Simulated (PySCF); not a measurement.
# Atomic calculation, with input and output: Pm²⁺

Pm²⁺, configuration 1s2 2s2 2p6 3s2 3p6 3d10 4s2 4p6 4d10 4f4 5s2 5p6 5d1, multiplicity 6. Computed at this level: unrestricted LDA, x2c-TZVPPall plus 1 even-tempered diffuse shell per l, spin-free X2C-1e, Gaussian nucleus (PySCF).

**Input**
```python
from pyscf import gto, scf, dft, mp, cc
import basis_set_exchange as bse
mol = gto.M(atom="Pm 0 0 0", charge=2, spin=5, symmetry="D2h",
            basis=gto.basis.parse(bse.get_basis("x2c-TZVPPall", elements=["Pm"], fmt="nwchem", augment_diffuse=1)),
            nucmod="G")
mf = dft.UKS(mol, xc="LDA,VWN").sfx2c1e()
mf.irrep_nelec = {'Ag': (9, 9), 'B1g': (2, 2), 'B2g': (2, 2), 'B3g': (3, 2), 'Au': (1, 0), 'B1u': (6, 4), 'B2u': (5, 4), 'B3u': (4, 4)}
mf.kernel()
```

The script is an equivalent of what the driver set up; the driver started from orbitals of its own, so the log can be shorter than this script's would be, and it computed the properties (radii, ⟨L²⟩, response) afterwards. It held the occupations shell by shell, which the script's counts by irreducible representation don't always enforce.

Hardware: 1 CPU thread, shared host.

**Log (extracts)**
```
damping factor = 0
level_shift factor = 0
DIIS = <class 'pyscf.scf.diis.CDIIS'>
diis_start_cycle = 1
diis_space = 10
diis_damp = 0
SCF conv_tol = 1e-09
SCF conv_tol_grad = None
number electrons alpha = 32  beta = 27
XC functionals = LDA,VWN
    P. A. M. Dirac.,  Math. Proc. Cambridge Philos. Soc. 26, 376 (1930)
    F. Bloch.,  Z. Phys. 57, 545 (1929)
    S. H. Vosko, L. Wilk, and M. Nusair.,  Can. J. Phys. 58, 1200 (1980)
cycle= 1 E= -10011.2804621524  delta_E= -0.0302  |g|= 0.13  |ddm|= 0.394
cycle= 2 E= -10011.2791369084  delta_E= 0.00133  |g|= 0.152  |ddm|= 0.257
cycle= 3 E= -10011.282389109  delta_E= -0.00325  |g|= 0.0118  |ddm|= 0.168
cycle= 4 E= -10011.2824136537  delta_E= -2.45e-05  |g|= 0.00255  |ddm|= 0.0183
cycle= 5 E= -10011.2824137351  delta_E= -8.14e-08  |g|= 0.00182  |ddm|= 0.00624
cycle= 6 E= -10011.2824145855  delta_E= -8.5e-07  |g|= 0.000174  |ddm|= 0.00385
cycle= 7 E= -10011.2824145923  delta_E= -6.77e-09  |g|= 1.87e-05  |ddm|= 0.000226
cycle= 8 E= -10011.2824145923  delta_E= -7.46e-11  |g|= 3.5e-06  |ddm|= 1.81e-05
converged SCF energy = -10011.2824145923  <S^2> = 8.7511826  2S+1 = 6.0003942
```

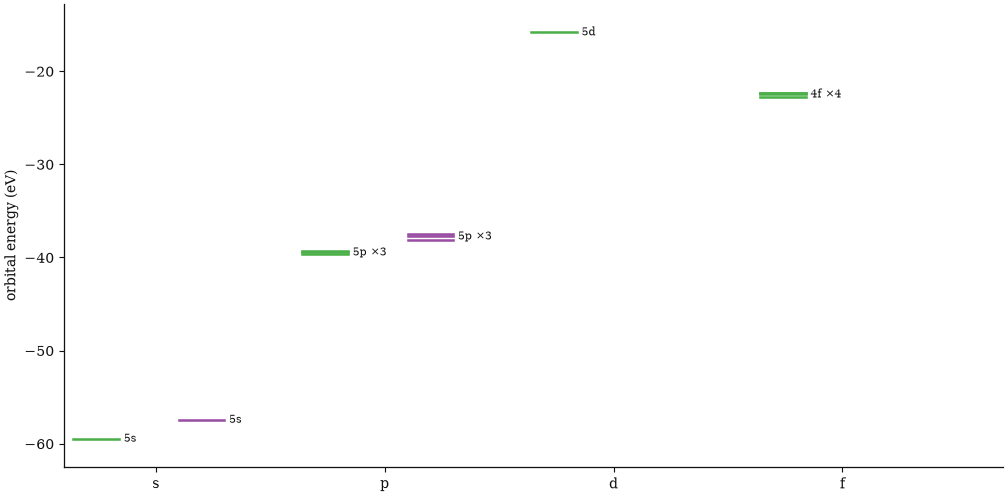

Figure 1. Orbital energies of the mean field, from the top down to −59.5 eV, by angular momentum, α spin at the left of each column and β at the right; ×n counts the orbitals under one label. Empty levels that the record names by l alone aren't drawn. The highest filled orbital is 5d α at −15.8 eV, the lowest empty one f α at −22.2 eV.

**Key numbers**

| quantity | value |
| --- | --- |
| outcome | converged |
| total energy | −10011.2824 hartree |
| ⟨S²⟩ | 8.751 |
| ⟨L²⟩ | 39.92 |
| SCF iterations | 8 |
| CPU time | 5.5 s (integrals apart) |

**Notes**

The driver held the occupations shell by shell, and empty f levels lie below the filled 5d. This is not the ground configuration of the species. ⟨L²⟩ departs from that of the intended term, so the determinant mixes terms.
